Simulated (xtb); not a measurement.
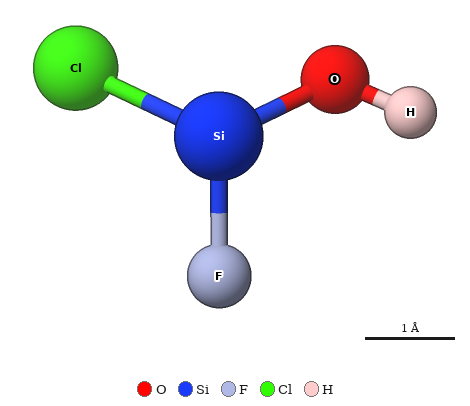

Fig. 1: The structure as given in the input (ball-and-stick view, seen at a tilt).

**Molecular dynamics, with input and output: SiHClOF (part 1 of 2)**

System: SiHClOF, multiplicity 4, SMILES O[Si](F)Cl.
Method: GFN2-xTB, GBSA solvent dmf (xtb 6.7.1).

The dynamics carries a metadynamics bias. The geometry comes from this level: PBE0-D4/def2-TZVP.

The input (start.xyz)
```
5
start
O     -0.00350     1.14130    -0.01350
Si     0.07830    -0.42670     0.42570
F      0.97950    -1.23210    -0.61680
Cl    -1.82510    -1.15770     0.35320
H      0.82060     1.60160    -0.18980
```

File .CHRG
```
0
```

File .UHF
```
3
```

File xtb.inp
```
$md
   temp=100
   time=0.1
   step=1
   dump=5
   hmass=1
   shake=0
$metadyn
   kpush=0.025
   alp=0.6
$wall
   potential=logfermi
   sphere: 5.7, all
$end
```

Launch command:
```bash
xtb start.xyz --gbsa dmf --gfn 2 -I xtb.inp --metadyn 50 -P 1 > start.out
```

The program's output
```
* xtb version 6.7.1
   ID    Z sym.   atoms
    1    8 O      1
    2   14 Si     2
    3    9 F      3
    4   17 Cl     4
    5    1 H      5
spherical wallpotential with radius    3.0163104 Å

           -------------------------------------------------
          |                Calculation Setup                |
           -------------------------------------------------

          program call               : xtb start.xyz --gbsa dmf --gfn 2 -I xtb.inp --metadyn 50 -P 1
          coordinate file            : start.xyz
          omp threads                :                     1

           -------------------------------------------------
          |                 G F N 2 - x T B                 |
           -------------------------------------------------

      * Hamiltonian:
        H0-scaling (s, p, d)           1.850000    2.230000    2.230000
        zeta-weighting                 0.500000
      * Dispersion:
        s8                             2.700000
        a1                             0.520000
        a2                             5.000000
        s9                             5.000000
      * Repulsion:
        kExp                           1.500000    1.000000
        rExp                           1.000000
      * Coulomb:
        alpha                          2.000000
        third order                    shell-resolved
        anisotropic                    true
        a3                             3.000000
        a5                             4.000000
        cn-shift                       1.200000
        cn-exp                         4.000000
        max-rad                        5.000000

      * Solvation model:               GBSA
        Solvent                        dmf
        Parameter file                 internal GFN2-xTB/GBSA
        Dielectric constant                3.7000E+01
        Reference state                gsolv [1 M gas/solution]
        Free energy shift                  3.3571E-03 Eh       2.1066E+00 kcal/mol
        Temperature                        1.0000E+02 K
        Density                            9.5000E-01 kg/L
        Solvent mass                       7.3100E+01 g/mol
        Interaction kernel             Still
        Born radius scaling (c1)           1.7181E+00
        Born radii integrator          GBOBC
        Born offset                        0.0000E+00 a0       0.0000E+00 AA
        H-bond correction              true
        Ion screening                  false
        Surface tension                    1.0000E-05 Eh       1.5569E+01 dyn/cm
        Grid points                               230 per atom

          ...................................................
          :                      SETUP                      :
          :.................................................:
          :  # basis functions                  29          :
          :  # atomic orbitals                  27          :
          :  # shells                           11          :
          :  # electrons                        25          :
          :  max. iterations                   250          :
          :  Hamiltonian                  GFN2-xTB          :
          :  restarted?                      false          :
          :  GBSA solvation                   true          :
          :  PC potential                    false          :
          :  electronic temp.          300.0000000     K    :
          :  accuracy                    1.0000000          :
          :  -> integral cutoff          0.2500000E+02      :
          :  -> integral neglect         0.1000000E-07      :
          :  -> SCF convergence          0.1000000E-05 Eh   :
          :  -> wf. convergence          0.1000000E-03 e    :
          :  Broyden damping             0.4000000          :
          :  net charge                          0          :
          :  unpaired electrons                  3          :
          ...................................................

 iter      E             dE          RMSdq      gap      omega  full diag
   1    -15.3494981 -0.153495E+02  0.112E+01    0.44       0.0  T
   2    -15.2630070  0.864911E-01  0.754E+00    0.73       1.0  T
   3    -15.3641371 -0.101130E+00  0.724E+00    0.53       1.0  T
   4    -15.3701479 -0.601080E-02  0.394E+00    0.68       1.0  T
   5    -15.3894699 -0.193220E-01  0.241E+00    0.77       1.0  T
   6    -15.3970147 -0.754480E-02  0.187E+00    0.80       1.0  T
   7    -15.4000777 -0.306295E-02  0.154E+00    0.80       1.0  T
   8    -15.4082403 -0.816262E-02  0.413E-01    0.80       1.0  T
   9    -15.3123905  0.958497E-01  0.501E+00    0.80       1.0  T
  10    -15.3756268 -0.632362E-01  0.285E+00    0.80       1.0  T
  11    -15.4007030 -0.250762E-01  0.135E+00    0.80       1.0  T
  12    -15.4079288 -0.722578E-02  0.400E-01    0.80       1.0  T
  13    -15.4081458 -0.217007E-03  0.218E-01    0.80       1.0  T
  14    -15.4080707  0.750325E-04  0.251E-01    0.80       1.0  T
  15    -15.4083059 -0.235172E-03  0.644E-02    0.80       1.0  T
  16    -15.4082413  0.645864E-04  0.141E-01    0.80       1.0  T
  17    -15.4083124 -0.710521E-04  0.498E-02    0.80       1.0  T
  18    -15.4083223 -0.991074E-05  0.123E-02    0.80       3.6  T
  19    -15.4083222  0.710903E-07  0.684E-03    0.80       6.5  T
  20    -15.4083221  0.141392E-06  0.808E-03    0.80       5.5  T
  21    -15.4083223 -0.233260E-06  0.203E-03    0.80      22.0  T
  22    -15.4083223 -0.214891E-08  0.170E-03    0.80      26.4  T
  23    -15.4083223  0.133968E-08  0.148E-03    0.80      30.2  T
  24    -15.4083223 -0.793831E-08  0.152E-04    0.80     294.6  T
  25    -15.4083223  0.251940E-08  0.793E-04    0.80      56.4  T

   *** convergence criteria satisfied after 25 iterations ***

         #    Occupation            Energy/Eh            Energy/eV
      -------------------------------------------------------------
         1        2.0000           -1.0922200             -29.7208
       ...           ...                  ...                  ...
         8        2.0000           -0.5110866             -13.9074
         9        2.0000           -0.4988153             -13.5735
        10        1.9939           -0.4923671             -13.3980
        11        1.5811           -0.4878392             -13.2748
        12        1.4250           -0.4872407             -13.2585
        13        1.0000           -0.2952656              -8.0346
        14        1.0000           -0.1408467              -3.8326 (HOMO)
        15        0.0000           -0.1115681              -3.0359 (LUMO)
        16                         -0.0805599              -2.1921
        17                         -0.0364477              -0.9918
        18                         -0.0362602              -0.9867
        19                         -0.0291645              -0.7936
       ...                                ...                  ...
        27                          0.9437435              25.6806
      -------------------------------------------------------------
                  HL-Gap            0.0292786 Eh            0.7967 eV
             Fermi-level           -0.3068677 Eh           -8.3503 eV

 SCC (total)                   0 d,  0 h,  0 min,  0.006 sec
 SCC setup                      ...        0 min,  0.000 sec (  2.877%)
 Dispersion                     ...        0 min,  0.000 sec (  0.443%)
 classical contributions        ...        0 min,  0.000 sec (  0.103%)
 integral evaluation            ...        0 min,  0.001 sec (  9.553%)
 iterations                     ...        0 min,  0.004 sec ( 71.992%)
 molecular gradient             ...        0 min,  0.001 sec ( 13.738%)
 printout                       ...        0 min,  0.000 sec (  1.038%)

         :::::::::::::::::::::::::::::::::::::::::::::::::::::
         ::                     SUMMARY                     ::
         :::::::::::::::::::::::::::::::::::::::::::::::::::::
         :: total energy             -15.360124180702 Eh    ::
         :: w/o Gsasa/hb/shift       -15.353309011829 Eh    ::
         :: gradient norm              0.160394188650 Eh/a0 ::
         :: HOMO-LUMO gap              0.796710458512 eV    ::
         ::.................................................::
         :: SCC energy               -15.408321984724 Eh    ::
         :: -> isotropic ES            0.039607606417 Eh    ::
         :: -> anisotropic ES         -0.003365849302 Eh    ::
         :: -> anisotropic XC         -0.006887071862 Eh    ::
         :: -> dispersion             -0.002780350564 Eh    ::
         :: -> Gsolv                  -0.010146536933 Eh    ::
         ::    -> Gelec               -0.003331368060 Eh    ::
         ::    -> Gsasa               -0.003906197237 Eh    ::
         ::    -> Ghb                 -0.006266040727 Eh    ::
         ::    -> Gshift               0.003357069090 Eh    ::
         :: repulsion energy           0.048197721611 Eh    ::
         :: add. restraining           0.000000082411 Eh    ::
         :: total charge               0.000000000000 e     ::
         :::::::::::::::::::::::::::::::::::::::::::::::::::::

           -------------------------------------------------
          |                Property Printout                |
           -------------------------------------------------

    * Orbital Energies and Occupations
```

The xtb run behind this (5 atoms in its input) needed 0.33 s of wall time on one thread of Arm Neoverse V1. The host was shared with other jobs.
